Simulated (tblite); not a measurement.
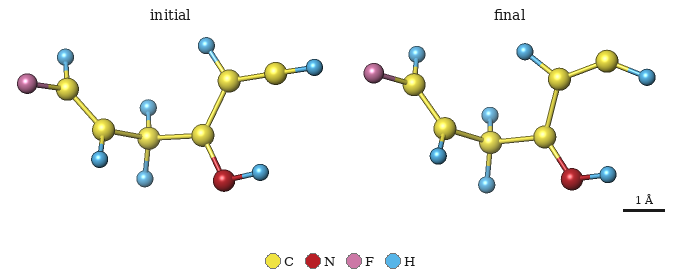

The structure of C₆H₇FN (multiplicity 2) before (left) and after (right) a relaxation, at one scale.

A ball-and-stick model, seen face on.

Theory: GFN2-xTB geometry optimisation, gas phase in tblite 0.8.0. 

### What changed between the two?

Over 82 geometry steps the energy falls by 7.82 kcal/mol. An H atom moves most after the best rigid fit: 0.76 Å. By element the largest moves are H 0.76 Å, C 0.37 Å, F 0.32 Å, N 0.30 Å. Some distances before and after: C–N 1.313 → 1.253 Å, C–C 1.484 → 1.500 Å, C–C 1.334 → 1.320 Å, H–N 1.027 → 1.014 Å. Among the angles between lasting bonds that change: C–C–H 179.6° → 137.7°, C–N–H 110.1° → 117.4°, C–C–H 117.2° → 112.2°. Among other motions, groups turn about C–C by about 20°.

The GFN2-xTB geometry optimisation behind this (15 atoms in its input) took 0.36 s on one thread of Arm Neoverse V2, with a peak memory of 0.17 GiB. The host was shared with other jobs.
